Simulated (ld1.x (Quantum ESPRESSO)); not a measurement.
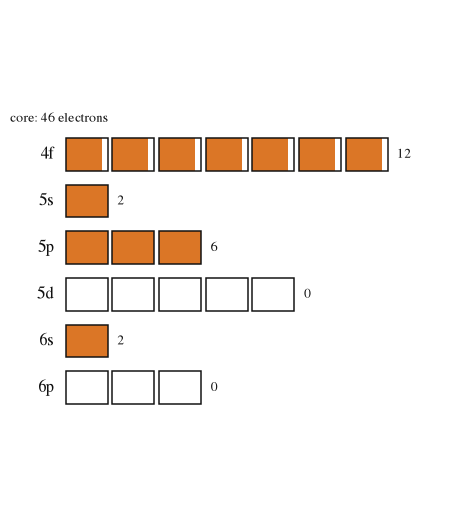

Figure 1. The valence shells of the reference configuration: a box for each of the 2l + 1 orbitals, shaded by the share of the shell that is filled, with the electron count at the right.

**Pseudopotential generation for Er**

Erbium (Er, Z = 68), core [Kr] 4d10, reference valence 4f12 5s2 5p6 5d0 6s2 6p0, valence charge 22. Level asked for: TM potential, LDA (PZ), scalar-relativistic, made with ld1.x (Quantum ESPRESSO) 7.5.

### Input file
```
 &input
   title='Er', zed=68., rel=1, dft='PZ', iswitch=3,
   config='[Xe] 4f12 5d0 6s2 6p0',
   nld=4, rlderiv=3.40, eminld=-6.0, emaxld=5.0, deld=0.02
 /
 &inputp
   pseudotype=2, tm=.true., lloc=2,
   nlcc=.false.,
   file_pseudopw='Er.UPF', file_wfcaegen='ae.wfc', file_wfcncgen='nc.wfc', file_beta='beta', file_chi='chi'
 /
4
5S  1  0   2.00   0.00  2.78  2.78  0.0
5P  2  1   6.00   0.00  2.22  2.22  0.0
4F  4  3  12.00   0.00  1.46  1.46  0.0
5D  3  2   0.00   0.00  3.12  3.12  0.0
 &test
   configts(1)='4f12 5s2 5p6 5d0 6s2 6p0'
 /
```

Launched with:
```bash
ld1.x < Er.in > Er.out
```

### The program's output
```
     Program LD1 v.7.5
     --------------------------- All-electron run ----------------------------

     Er
     scalar relativistic calculation

     atomic number is 68.00
     dft =PZ   lsd =0 sic =0 latt =0  beta=0.20 tr2=1.0E-14
     Exchange-correlation= PZ
                           (   1   1   0   0   0   0   0)
     mesh =1267 r(mesh) = 100.03222 a.u. xmin = -7.00 dx = 0.01250
     1 Ry =  13.60569312 eV, c = 137.03599908

     n l     nl                  e(Ry)          e(Ha)          e(eV)
     1 0     1S 1( 2.00)     -4213.3444     -2106.6722    -57325.4707
     2 0     2S 1( 2.00)      -707.9067      -353.9534     -9631.5618
     2 1     2P 1( 6.00)      -626.3546      -313.1773     -8521.9886
     3 0     3S 1( 2.00)      -158.5739       -79.2870     -2157.5082
     3 1     3P 1( 6.00)      -133.7698       -66.8849     -1820.0305
     4 0     4S 1( 2.00)       -31.2352       -15.6176      -424.9767
     4 1     4P 1( 6.00)       -23.0735       -11.5367      -313.9308
     3 2     3D 1(10.00)      -102.6674       -51.3337     -1396.8610
     5 0     5S 1( 2.00)        -3.8230        -1.9115       -52.0149
     5 1     5P 1( 6.00)        -1.9493        -0.9747       -26.5220
     4 2     4D 1(10.00)       -12.1420        -6.0710      -165.1997
     4 3     4F 1(12.00)        -0.2465        -0.1232        -3.3537
     5 2     5D 1( 0.00)        -0.0794        -0.0397        -1.0808
     6 0     6S 1( 2.00)        -0.2933        -0.1467        -3.9907
     6 1     6P 1( 0.00)        -0.0870        -0.0435        -1.1839

     final scf error:  6.4E-15 reached in  32 iterations

     Etot =  -26156.224843 Ry,  -13078.112421 Ha, -355873.568468 eV

     Ekin =   28354.590279 Ry,   14177.295139 Ha,  385783.853958 eV
     Encl =  -64212.251044 Ry,  -32106.125522 Ha, -873652.182437 eV
     Eh   =   10240.167734 Ry,    5120.083867 Ha,  139324.579716 eV
     Exc  =    -538.731812 Ry,    -269.365906 Ha,   -7329.819705 eV

     normalization and overlap integrals

     s(1S/1S) =  1.000000  <r> =   0.0204  <r2> =    0.0006  r(max) =   0.0128
     s(2S/2S) =  1.000000  <r> =   0.0865  <r2> =    0.0088  r(max) =   0.0728
     s(2P/2P) =  1.000000  <r> =   0.0767  <r2> =    0.0072  r(max) =   0.0596
     s(3S/3S) =  1.000000  <r> =   0.2256  <r2> =    0.0581  r(max) =   0.2081
     s(3P/3P) =  1.000000  <r> =   0.2247  <r2> =    0.0585  r(max) =   0.2030
     s(4S/4S) =  1.000000  <r> =   0.5084  <r2> =    0.2919  r(max) =   0.4750
     s(4P/4P) =  1.000000  <r> =   0.5394  <r2> =    0.3312  r(max) =   0.4931
     s(3D/3D) =  1.000000  <r> =   0.2039  <r2> =    0.0488  r(max) =   0.1662
     s(5S/5S) =  1.000000  <r> =   1.2525  <r2> =    1.7698  r(max) =   1.1113
     s(5P/5P) =  1.000000  <r> =   1.4988  <r2> =    2.5682  r(max) =   1.2751
     s(4D/4D) =  1.000000  <r> =   0.5840  <r2> =    0.3963  r(max) =   0.5120
     s(4F/4F) =  1.000001  <r> =   0.8324  <r2> =    0.9761  r(max) =   0.5056
     s(5D/5D) =  1.000000  <r> =   3.5334  <r2> =   16.2763  r(max) =   2.1287
     s(6S/6S) =  1.000000  <r> =   3.9609  <r2> =   17.9196  r(max) =   3.2969
     s(6P/6P) =  1.000000  <r> =   5.7680  <r2> =   38.4932  r(max) =   4.7374

     ------------------------ End of All-electron run ------------------------

     --------------------- Generating NC pseudopotential ---------------------

      Generating local pot.: lloc=2, matching radius rcloc =   3.1200

      Wfc   5S  rcut= 2.802  Using Troullier-Martins method

      Wfc   5P  rcut= 2.238  Using Troullier-Martins method

      Wfc   4F  rcut= 1.463  Using Troullier-Martins method

       Warning: n=2, l=0 expected 1 nodes, found 2
       Setting wfc to zero for this iteration
       (This warning will only be printed once per wavefunction)

     ------------------- End of pseudopotential generation -------------------

     --------------------------- All-electron run ----------------------------

     Er
     scalar relativistic calculation

     atomic number is 68.00
     dft =PZ   lsd =0 sic =0 latt =0  beta=0.20 tr2=1.0E-14
     Exchange-correlation= PZ
                           (   1   1   0   0   0   0   0)
     mesh =1267 r(mesh) = 100.03222 a.u. xmin = -7.00 dx = 0.01250
     1 Ry =  13.60569312 eV, c = 137.03599908

     n l     nl                  e(Ry)          e(Ha)          e(eV)
     1 0     1S 1( 2.00)     -4213.3444     -2106.6722    -57325.4707
     2 0     2S 1( 2.00)      -707.9067      -353.9534     -9631.5618
     2 1     2P 1( 6.00)      -626.3546      -313.1773     -8521.9886
     3 0     3S 1( 2.00)      -158.5739       -79.2870     -2157.5082
     3 1     3P 1( 6.00)      -133.7698       -66.8849     -1820.0305
     4 0     4S 1( 2.00)       -31.2352       -15.6176      -424.9767
     4 1     4P 1( 6.00)       -23.0735       -11.5367      -313.9308
     3 2     3D 1(10.00)      -102.6674       -51.3337     -1396.8610
     5 0     5S 1( 2.00)        -3.8230        -1.9115       -52.0149
     5 1     5P 1( 6.00)        -1.9493        -0.9747       -26.5220
     4 2     4D 1(10.00)       -12.1420        -6.0710      -165.1997
     4 3     4F 1(12.00)        -0.2465        -0.1232        -3.3537
     5 2     5D 1( 0.00)        -0.0794        -0.0397        -1.0808
     6 0     6S 1( 2.00)        -0.2933        -0.1467        -3.9907
     6 1     6P 1( 0.00)        -0.0870        -0.0435        -1.1839

     final scf error:  6.4E-15 reached in  32 iterations

     Etot =  -26156.224843 Ry,  -13078.112421 Ha, -355873.568468 eV

     Ekin =   28354.590279 Ry,   14177.295139 Ha,  385783.853958 eV
     Encl =  -64212.251044 Ry,  -32106.125522 Ha, -873652.182437 eV
     Eh   =   10240.167734 Ry,    5120.083867 Ha,  139324.579716 eV
     Exc  =    -538.731812 Ry,    -269.365906 Ha,   -7329.819705 eV

     normalization and overlap integrals

     s(1S/1S) =  1.000000  <r> =   0.0204  <r2> =    0.0006  r(max) =   0.0128
     s(2S/2S) =  1.000000  <r> =   0.0865  <r2> =    0.0088  r(max) =   0.0728
     s(2P/2P) =  1.000000  <r> =   0.0767  <r2> =    0.0072  r(max) =   0.0596
     s(3S/3S) =  1.000000  <r> =   0.2256  <r2> =    0.0581  r(max) =   0.2081
     s(3P/3P) =  1.000000  <r> =   0.2247  <r2> =    0.0585  r(max) =   0.2030
     s(4S/4S) =  1.000000  <r> =   0.5084  <r2> =    0.2919  r(max) =   0.4750
     s(4P/4P) =  1.000000  <r> =   0.5394  <r2> =    0.3312  r(max) =   0.4931
     s(3D/3D) =  1.000000  <r> =   0.2039  <r2> =    0.0488  r(max) =   0.1662
     s(5S/5S) =  1.000000  <r> =   1.2525  <r2> =    1.7698  r(max) =   1.1113
     s(5P/5P) =  1.000000  <r> =   1.4988  <r2> =    2.5682  r(max) =   1.2751
     s(4D/4D) =  1.000000  <r> =   0.5840  <r2> =    0.3963  r(max) =   0.5120
     s(4F/4F) =  1.000001  <r> =   0.8324  <r2> =    0.9761  r(max) =   0.5056
     s(5D/5D) =  1.000000  <r> =   3.5334  <r2> =   16.2763  r(max) =   2.1287
     s(6S/6S) =  1.000000  <r> =   3.9609  <r2> =   17.9196  r(max) =   3.2969
     s(6P/6P) =  1.000000  <r> =   5.7680  <r2> =   38.4932  r(max) =   4.7374

     ------------------------ End of All-electron run ------------------------

     Computing logarithmic derivative in   3.40165

       Warning: n=1, l=0 expected 0 nodes, found 1
       Setting wfc to zero for this iteration
       (This warning will only be printed once per wavefunction)

       Warning: n=4, l=3 expected 0 nodes, found 1
       Setting wfc to zero for this iteration
       (This warning will only be printed once per wavefunction)

       Warning: n=2, l=1 expected 0 nodes, found 1
       Setting wfc to zero for this iteration
       (This warning will only be printed once per wavefunction)

 %%%%%%%%%%%%%%%%%%%%%%%%%%%%%%%%%%%%%%%%%%%%%%%%%%%%%%%%%%%%%%%%%%%%%%%%%%%%%%
     Error in routine run_pseudo (1):
     Errors in PS-KS equation
 %%%%%%%%%%%%%%%%%%%%%%%%%%%%%%%%%%%%%%%%%%%%%%%%%%%%%%%%%%%%%%%%%%%%%%%%%%%%%%

     stopping ...
```

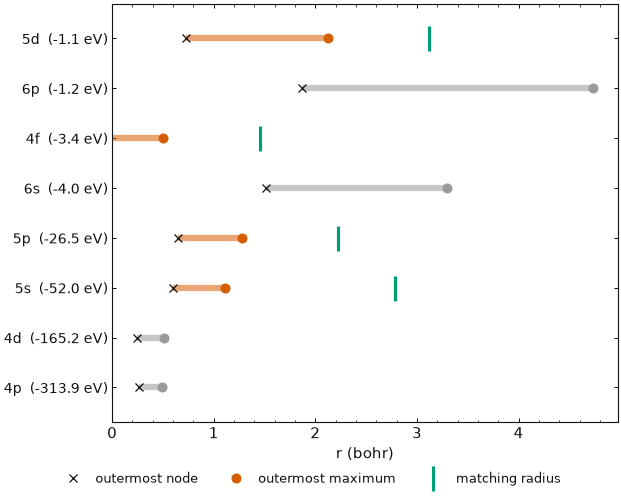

Figure 2. Outer shells of the all-electron reference atom: each bar runs from the outermost node (or the nucleus) to the outermost maximum of u(r); the tick is the radius chosen for the pseudo-wave. Shells without a tick have no pseudo-wave of their own. Levels, nodes and maxima are from ld1.x, scalar-relativistic.

- Radii against the shells: 5s: 2.78 bohr, outside the maximum; 5p: 2.22 bohr, outside the maximum; 4f: 1.46 bohr, outside the maximum; 5d: 3.12 bohr, outside the maximum.

### What the run reported

| quantity | value |
| --- | --- |
| outcome | ended with an error |
| hardware | 1 CPU thread, shared host |
| wall time | 0.64 s |

### Diagnosis

The generator stopped with the message “run_pseudo: Errors in PS-KS equation”. In words: the pseudo-atom solver did not find the valence states with the expected number of nodes, which is the usual sign of a ghost state.
